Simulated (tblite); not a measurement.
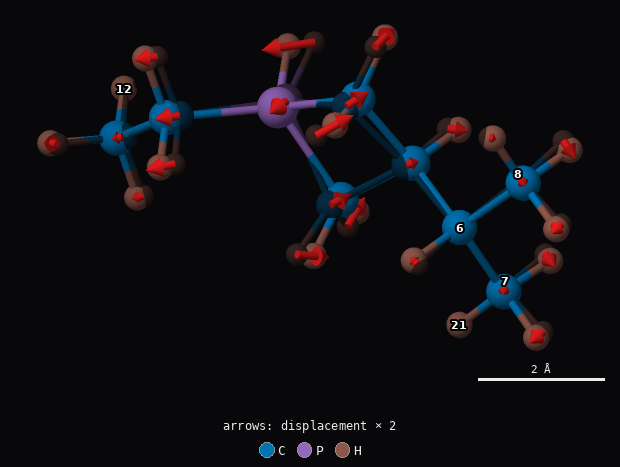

This is a relaxation of C8H18P (charge +1). The starting structure is drawn faded, the final one solid; red arrows show the displacements, 2 times their true length. The two geometries are superimposed by the best rigid fit.

A ball-and-stick model, seen from a free direction.

Level of theory: tblite 0.8.0, GFN2-xTB geometry optimisation, gas phase. 

Question: Describe the change and its energy.

Answer: After 88 geometry steps the energy has fallen by 15.1 kcal/mol. An H atom moves most after the best rigid fit: 0.45 Å. Largest moves by element: H 0.45 Å, P 0.23 Å, C 0.23 Å. Among the contacts that change: C–P 1.784 → 1.819 Å, H–P 1.404 → 1.382 Å, C–H 1.108 → 1.086 Å, C–C 1.579 → 1.559 Å. Bond angles that change, for instance: C–P–C 105.6° → 122.4°, C–P–H 125.3° → 108.9°, C–P–C 106.4° → 120.9°. The run took 0.89 s on 1 thread of Arm Neoverse V1, on a shared host.
